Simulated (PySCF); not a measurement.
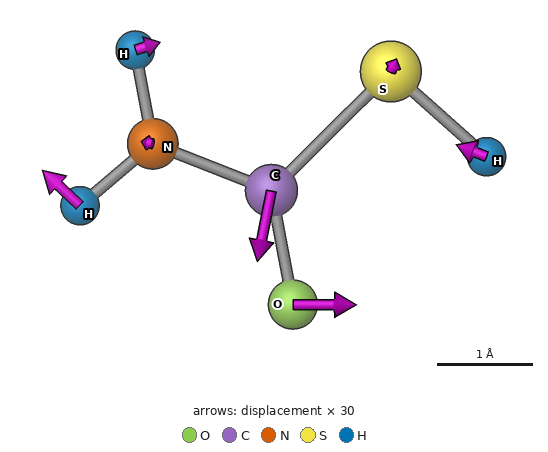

A relaxation of CH$_{3}$NOS. The starting structure is drawn; purple arrows show the displacements, magnified 30 times. The two geometries are superimposed by the best rigid fit.

The picture is a ball-and-stick view, seen face on.

It is one of the separated products of a reaction.

Level of theory: PySCF 2.14.0, RKS PBE0-D4/def2-TZVP, density fitting. 

### What did the optimiser do to the structure, and how much energy did it gain?

The C atom moves most after the best rigid fit: 0.026 Å. Largest moves by element: C 0.026 Å, O 0.023 Å, H 0.019 Å, S 0.005 Å, N 0.005 Å. Some distances before and after: C–S 1.774 → 1.801 Å, C–O 1.222 → 1.202 Å, H–S 1.349 → 1.339 Å, C–N 1.342 → 1.351 Å. Bond angles that change, for instance: O–C–N 122.1° → 124.7°. After 3 geometry steps the energy has fallen by 0.027 eV.

Timing: the PBE0-D4/def2-TZVP relaxation behind this (7 atoms in its input) took 29 s on 4 threads of Arm Neoverse V1. The host was shared with other jobs, which can slow a run.
